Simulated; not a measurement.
The Bh²⁺ ion; electrons: [Rn] 5f14 6d4 7s1 (high spin). It is put inside a hard spherical wall of varying radius. Theory: scalar-relativistic Kohn-Sham, PBE, spin-polarised, spherical densities, finite nucleus (computed with the in-house radial solver). Wanted, and plotted below: the pressure on the wall (left axis) and the energy above the free species (right axis).

The pressure grows from 0.0048 GPa at 8 bohr through 200 GPa at 3.5 bohr to 23000 GPa at 2 bohr, and the energy above the free species from 0.00161 eV through 14.6 eV to 402.7 eV. The pressure is −dE/dV with V = 4πR³/3.

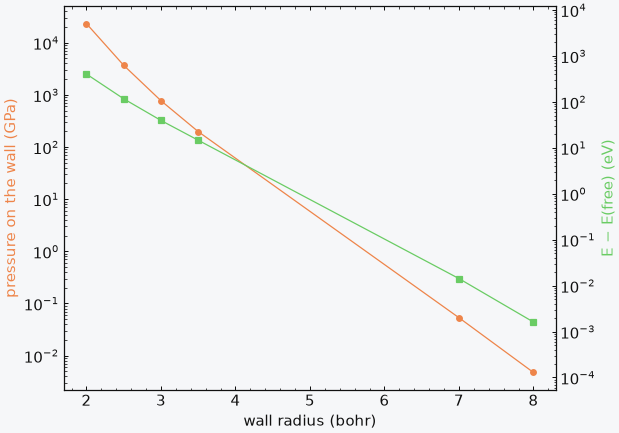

Run times: 7 timed runs behind this took 0.32 to 0.36 s of wall time each (median 0.35 s), on one thread of Arm Neoverse V2. The hosts were shared with other jobs.
